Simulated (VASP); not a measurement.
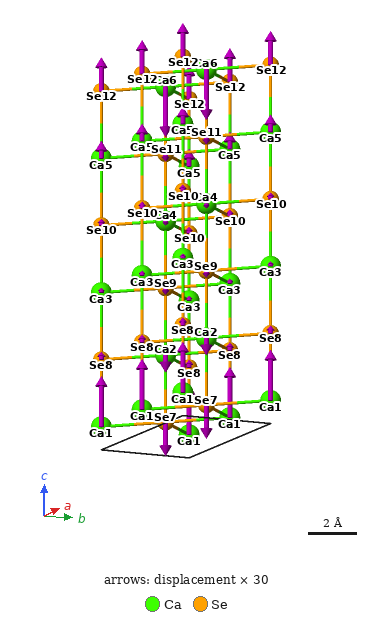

This is a relaxation of a slab of composition CaSe. The starting structure is drawn; purple arrows show the displacements, 30 times their true length.

A ball-and-stick model of the 2 × 1 repeat of the cell, outlined in the plane, without the vacuum, seen from a free direction.

The run lets the atoms move in a fixed cell.

All numbers below come from Kohn-Sham DFT of a periodic cell, LDA, VASP PAW LDA potentials, recommended in VASP.

Input file:
```
SYSTEM = CaSe
PREC     = Accurate       ! precision mode
ENCUT    = 520            ! plane-wave cutoff, eV
EDIFF    = 1E-6           ! SCF threshold, eV
ISMEAR   = 0              ! smearing method
SIGMA    = 0.03           ! smearing width, eV
LREAL    = .FALSE.        ! projectors in reciprocal space
LASPH    = .TRUE.         ! aspherical terms in the spheres
NELM     = 120            ! most SCF steps
ALGO     = Normal         ! electronic algorithm
ISIF     = 2              ! what is computed and relaxed
LWAVE    = .FALSE.        ! write WAVECAR
LCHARG   = .FALSE.        ! write CHGCAR
LDIPOL   = .TRUE.       
IDIPOL   = 3            
DIPOL    = 0.5 0.5 0.500
IBRION   = 2              ! ionic algorithm
NSW      = 90             ! ionic steps
EDIFFG   = -0.01          ! ionic threshold
KPAR     = 4
```

Launched with:
```bash
cat potpaw_LDA.64/Ca_sv/POTCAR potpaw_LDA.64/Se/POTCAR > POTCAR
mpirun -np 4 vasp_std > vasp.out
```

### Atoms of which element are displaced furthest, and by how much?

Calcium: up to 0.073 Å, against 0.049 Å for selenium.

### What happened in the run?

The energy falls by 42.3 meV per cell of the calculation in 9 geometry steps. The largest force component goes from 0.38 to 0.0064 eV/Å. The largest moves relative to the layer's centre, 0.073 Å, are those of Ca1 and Ca6. Ca1 goes along the normal (+c). Largest moves by element: Ca 0.073 Å, Se 0.049 Å. The lattice vectors keep their values. Some distances before and after: Ca1–Se8 2.901 → 2.839 Å, Ca2–Se7 2.901 → 2.924 Å. Bond angles that change, for instance: Ca1–Se7–Ca1 180.0° → 175.2°, Se7–Ca1–Se7 180.0° → 175.2°, Ca1–Se7–Ca2 90.0° → 87.6°.

Time and hardware: the LDA relaxation behind this (12 atoms in its input) needed 11 min (wall time) on 4 MPI ranks of Intel Xeon Platinum 8488C (Sapphire Rapids). The host was shared with other jobs.
